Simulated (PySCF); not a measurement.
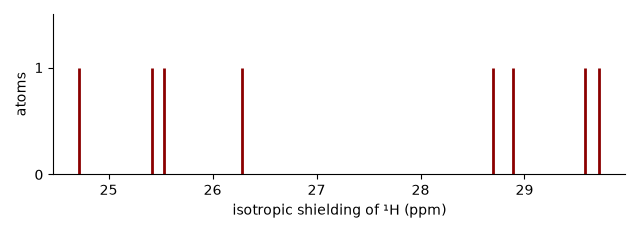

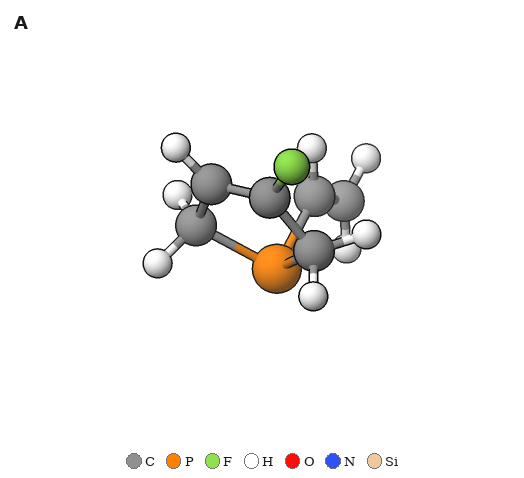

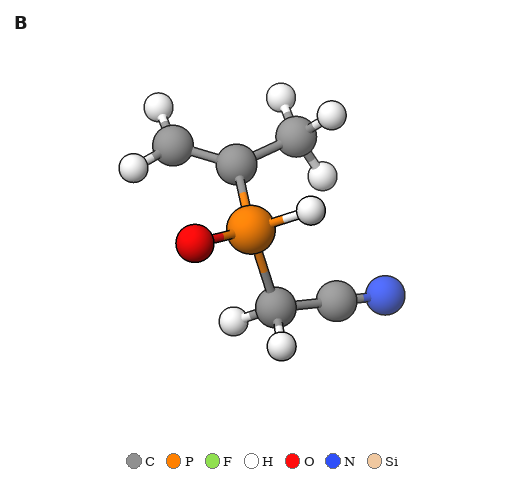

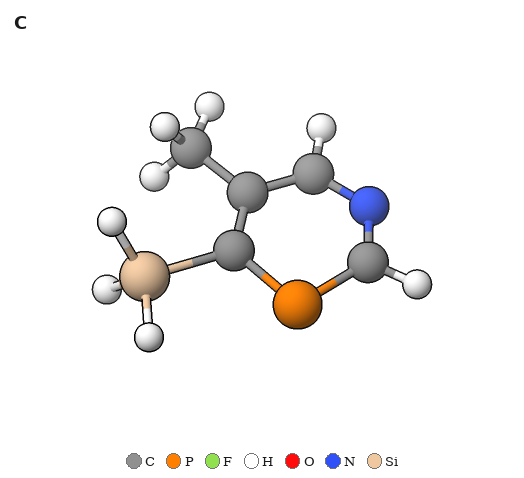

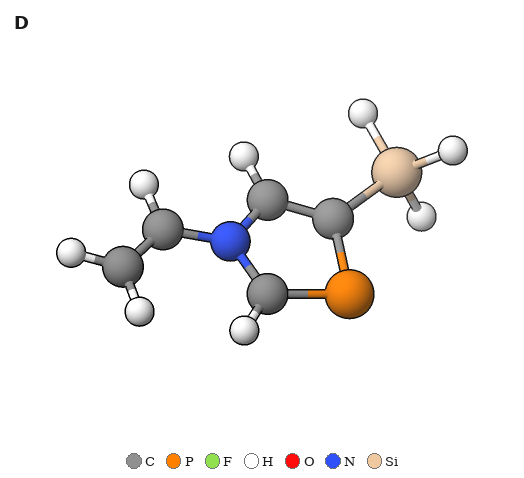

The sticks are computed shieldings of one of the molecules, for one fixed geometry (GFN2-xTB) with near-equal lines merged to their mean. Low shielding means a high chemical shift. Method: GIAO PBE0/pcSseg-1 NMR shielding, non-relativistic, gas phase (PySCF 2.14.0).

Match the spectrum to a structure.

A, `C=CP1CC=C(F)C1`. Its 8 H atoms give lines at 24.72, 25.42, 25.54, 26.29, 28.70, 28.89, 29.58, 29.72 ppm.

The geometry is semi-empirical. Around P, Si such bond lengths and angles can be off by a tenth of an ångström or more and by several degrees, and values that hang on the shape move with them.

Timing: 4 timed runs behind this (PBE0/pcSseg-1 NMR shielding; inputs of 16 atoms) took 69 to 96 s of wall time each, on one thread (processor not recorded).
